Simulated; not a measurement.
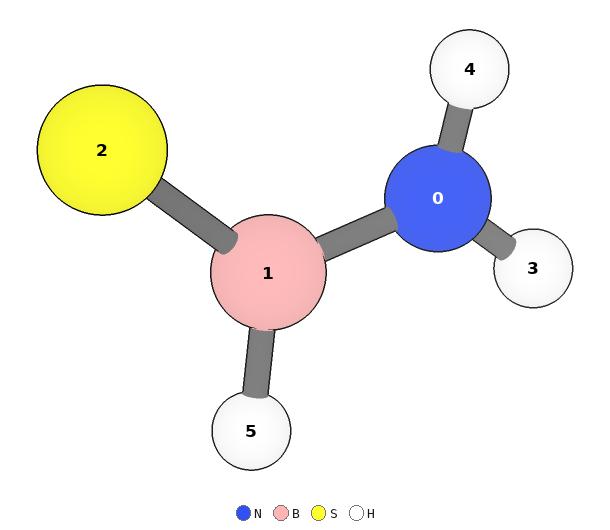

Starting geometry of the run. Atoms are numbered from 0, in the order of the input.

Input:

```yaml
crystal:
  periodic: [false, false, false]
  atoms:
    - {symbol: N, position_ang: [-0.420970, -0.007985, -0.664469]}
    - {symbol: B, position_ang: [0.378595, -0.100144, 0.534555]}
    - {symbol: S, position_ang: [0.597700, 1.242789, 1.682097]}
    - {symbol: H, position_ang: [-0.546213, -0.774443, -1.323923]}
    - {symbol: H, position_ang: [-0.904406, 0.857989, -0.904344]}
    - {symbol: H, position_ang: [0.895293, -1.218207, 0.676084]}
basis:
  gaussian: {orbitals: def2-TZVPD}
total_charge: -1
hamiltonian: {xc: pbe0, dispersion: d4}
relax: {f_tol: 0.005, max_steps: 200}
```

Command:

```sh
dft run in.yaml --threads 2 --pin off --events-out ev --progress --plain --max-ram 4352MiB
```

Result (its end):

```
mean field -13048.16901985 eV, -479.5113671130 hartree, gradient 1.7e-5 eV, S^2 0.000000; 1 other end points of the search recorded, 0 dependent functions left out
the calculation of the forces begins
reference -13048.16905936 eV, -479.5113685650 hartree; 16, 16 occupied and 131, 131 virtual orbitals, 812 factors
Total energy: -13048.25890796 eV, -479.5146704398 hartree
Atom 0 at    -0.417941    -0.008196    -0.660556 Å, force    -0.000312     0.001021    -0.000027 eV/Å
Atom 1 at     0.375326    -0.098384     0.530301 Å, force     0.000290    -0.000787    -0.000164 eV/Å
Atom 2 at     0.594897     1.229178     1.670544 Å, force    -0.000177     0.000037    -0.000101 eV/Å
Atom 3 at    -0.541171    -0.766310    -1.309303 Å, force     0.000156    -0.000142     0.000403 eV/Å
Atom 4 at    -0.895442     0.845586    -0.898746 Å, force    -0.000071    -0.000099    -0.000240 eV/Å
Atom 5 at     0.884329    -1.201875     0.667760 Å, force     0.000114    -0.000029     0.000129 eV/Å
Dipole moment:    -0.373878    -0.309750    -0.772840 e Å
```

Run time: the PBE0-D4/def2-TZVPD run behind this (6 atoms in its input) took 15 s of wall time on 2 threads of Arm Neoverse V2. The host was shared with other jobs. The program was a development build.
